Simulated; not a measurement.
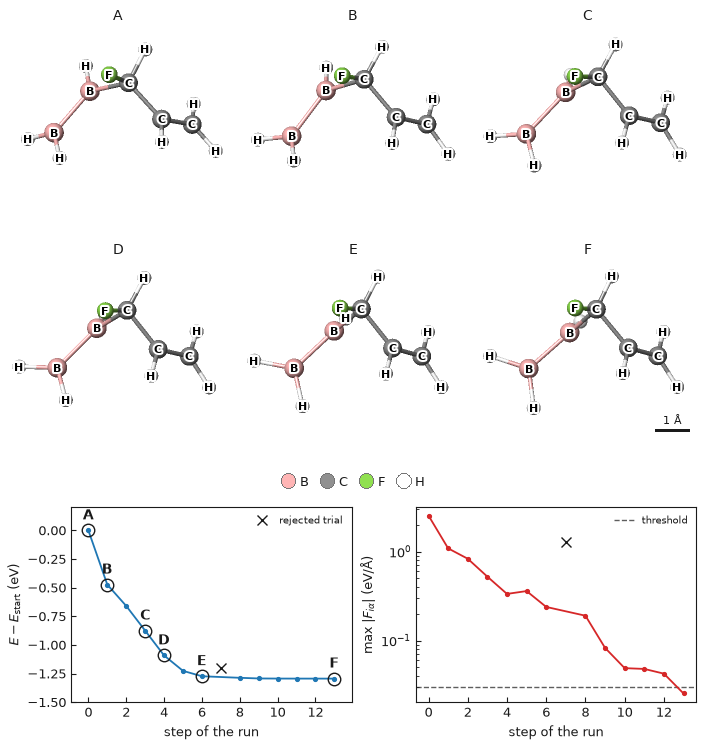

Frames of a relaxation of C$_{3}$H$_{7}$B$_{2}$F (coarse preliminary run), marked on the history of the run. A ball-and-stick model, seen face on.

The start comes from a force field.

The calculation used an electronic-structure code, RKS PBE-D4/def2-SVP. Set-up: force threshold 0.03 eV/Å; at most 200 steps.

### Describe the path.

Over 12 accepted moves (13 points after the start) the energy falls by 1.294 eV. The largest force component goes from 2.5 to 0.025 eV/Å. The line search rejected the trial step at point 7 of the run, counted from 0. The atom that moves furthest after the best rigid fit is an H atom (1.00 Å). Largest moves by element: H 1.00 Å, B 0.37 Å, C 0.25 Å, F 0.13 Å. Near-neighbour distances that change, for instance: B–C 2.564 → 2.127 Å, B–H 1.130 → 1.222 Å, C–H 1.053 → 1.104 Å, C–H 1.153 → 1.109 Å. Bond angles that change, for instance: B–C–C 113.1° → 87.0°, B–C–H 107.0° → 118.2°, B–B–H 117.7° → 125.2°. Among other motions, groups turn about B–B by about 80°, B–C by about 30°. Cost: 9 s on 4 threads of AMD EPYC 9R45 96-Core, with other jobs on the host. From step 0 to 1: H atoms move most (0.19 Å), energy −0.473 eV. From step 1 to 3: an H atom moves most (0.38 Å), energy −0.401 eV. From step 3 to 4: an H atom moves most (0.19 Å), energy −0.217 eV. From step 4 to 6: an H atom moves most (0.40 Å), energy −0.181 eV. From step 6 to 13: an H atom moves most (0.18 Å), energy −0.021 eV.

| step | E − E(0), eV | largest force component, eV/Å | note |
| --- | --- | --- | --- |
| 0 | 0.0000 | 2.5385 |  |
| 1 | -0.4733 | 1.0874 |  |
| 2 | -0.6592 | 0.8317 |  |
| 3 | -0.8747 | 0.5230 |  |
| 4 | -1.0914 | 0.3346 |  |
| 5 | -1.2258 | 0.3601 |  |
| 6 | -1.2727 | 0.2388 |  |
| 7 | -1.1999 | 1.2732 | rejected |
| 8 | -1.2864 | 0.1903 |  |
| 9 | -1.2921 | 0.0827 |  |
| 10 | -1.2930 | 0.0490 |  |
| 11 | -1.2933 | 0.0480 |  |
| 12 | -1.2934 | 0.0425 |  |
| 13 | -1.2935 | 0.0254 |  |
